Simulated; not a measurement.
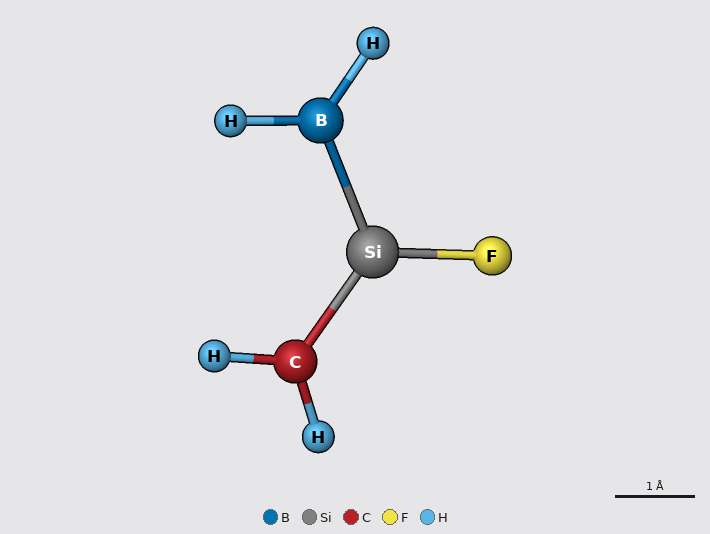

Question: Which formula does it have?

Answer: CH₄BFSi, 8 atoms: 1 carbon, 4 hydrogen, 1 boron, 1 fluorine and 1 silicon.

Question: What is the point group of this geometry?

Answer: Cs.

Question: How many atoms are distinct by symmetry?

Answer: 8: 1 B, 1 Si, 1 C, 1 F, 1 H, 1 H, 1 H, 1 H.

More results for the same structure follow; atom numbers are the same in all pictures, views and colours differ. Computed geometry: PBE0-D4/def2-TZVP optimisation. No frequency run is at hand to confirm it as a minimum.

### Geometry

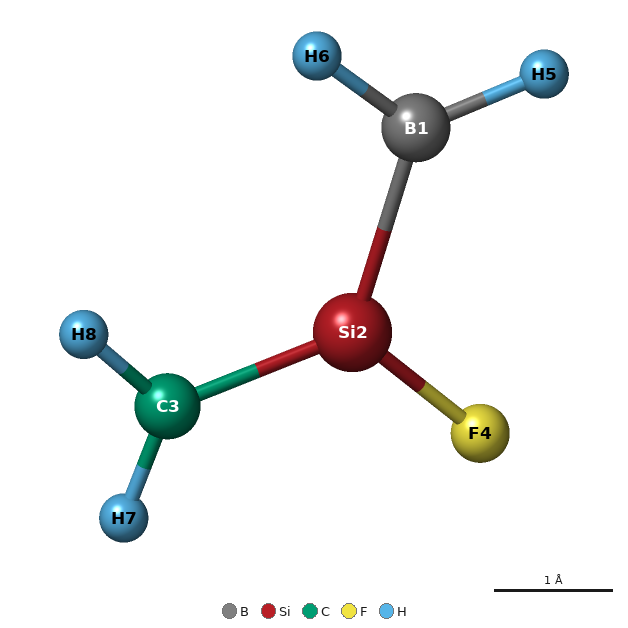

Numbered structure. No frequency run is at hand to confirm it as a minimum.

Question: How are the neighbours of atom 2 arranged?

Answer: Si2 has 3 neighbours (B1 at 1.96, C3 at 1.71, F4 at 1.60 Å); the arrangement is trigonal planar.

Question: How are the neighbours of atom 3 arranged?

Answer: C3 has 3 neighbours (Si2 at 1.71, H7 at 1.08, H8 at 1.09 Å); the arrangement is trigonal planar.

Question: What is the geometry at B1?

Answer: B1 has 3 neighbours (Si2 at 1.96, H5 at 1.19, H6 at 1.19 Å); the arrangement is trigonal planar.

### Electronic properties

No frequency run is at hand to confirm it as a minimum. Properties computed with RKS PBE0-D4/def2-TZVPP.

Predict the main results.

- HOMO energy (Kohn–Sham orbital): −6.87 eV
- LUMO energy (Kohn–Sham orbital): −3.20 eV
- HOMO–LUMO gap: 3.66 eV
- dispersion correction: −11.8 kJ/mol

### Charges

The questions are on Mulliken charges. No frequency run is at hand to confirm it as a minimum. Method: RKS PBE0-D4/def2-TZVP.

Question: Which atom carries the highest charge (most positive or least negative)?

Answer: Si2 (0.49 e).

Question: And the lowest?

Answer: C3 (−0.46 e).

Give the Mulliken charges atom by atom.

| atom | value (e) |
| --- | --- |
| B1 | −0.14 |
| Si2 | 0.49 |
| C3 | −0.46 |
| F4 | −0.30 |
| H5 | 0.05 |
| H6 | 0.05 |
| H7 | 0.16 |
| H8 | 0.16 |

### Dipole moment

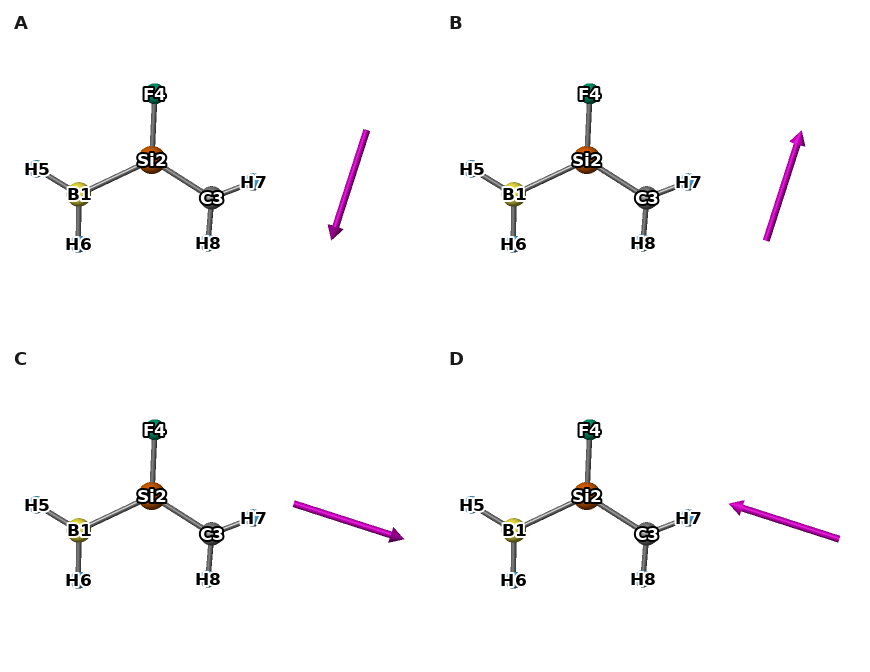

The same molecule four times, each with an arrow. No frequency run is at hand to confirm it as a minimum. Method: RKS PBE0-D4/def2-TZVP.

Question: Which arrow points along the dipole moment, from the negative to the positive end?

Answer: A. The dipole moment is 0.95 D; it points from the side of F4 to the side of H6 (the outermost atoms at the two ends).

Mulliken values depend strongly on the basis set and can even reverse the polarity of a bond.

Wall time of the runs with 8 atoms in the input: PBE0-D4/def2-TZVPP, 2.2 s; PBE0-D4/def2-TZVP, 20 s. They ran on 2 threads of Arm Neoverse V2. Launch command: `dft run in.yaml --threads 2 --pin off --events-out ev --progress --plain --max-ram 4352MiB`. This isn't a like-for-like benchmark. The hosts were shared, and the program was a development build.
